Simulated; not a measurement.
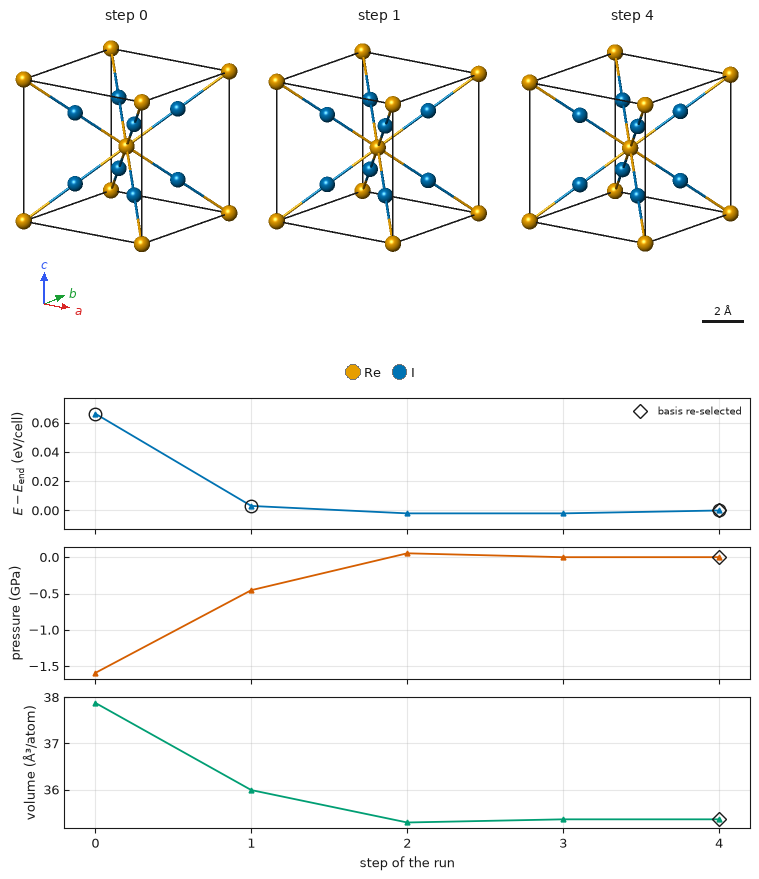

Frames of a relaxation of a crystal of ReI₄ (a generated structure, set up in Im-3m), marked on the history of the run. The picture is a ball-and-stick view of the conventional cell (2 times the calculation's cell), seen from a free direction. Lengths and directions refer to the drawn axes.

These are results of DFT PBE, scalar-relativistic, plane waves, PAW, not measurements. (plane-wave cutoff 420 eV; k-point mesh 8 × 8 × 8; occupations gaussian; smearing width 0.1 eV; collinear spin; cell and atoms relaxed; force threshold 0.01 eV/Å; at most 80 steps)

Describe the path.

The atoms keep their places relative to the cell (all moves are under 0.005 Å). Cell: a = b = c 7.235 → 7.071 Å (−2.3 %). Volume −6.7 %. Some distances before and after: I–Re 3.133 → 3.062 Å. The space group stays Im-3m (No. 229). After 3 accepted moves (4 points after the start) the energy has fallen by 66.1 meV per cell of the calculation. All forces vanish by symmetry, so only the cell relaxes. Pressure: −1.59 GPa at the start and 0.00 GPa at the end. The SCF was repeated once at an unchanged geometry on a basis and grid sized afresh for the cell, which shifted the energy by 2.0 meV per cell of the calculation at most. Cost: 3.6 min on 1 thread of Arm Neoverse V1 (shared host), peak memory 0.73 GiB. Energy changes below include the shifts from bases selected anew. From step 0 to 1: volume −5.0 %, energy −63.0 meV per cell of the calculation. From step 1 to 4: volume −1.8 %, energy −3.1 meV per cell of the calculation.

```
step  E − E(0), meV/atom  pressure, GPa  volume, Å³/atom                      note
   0                0.00          -1.59           37.878                          
   1              -12.59          -0.45           35.990                          
   2              -13.61           0.05           35.289                          
   3              -13.61           0.00           35.357                          
   4              -13.21           0.00           35.357  same geometry, new basis
```
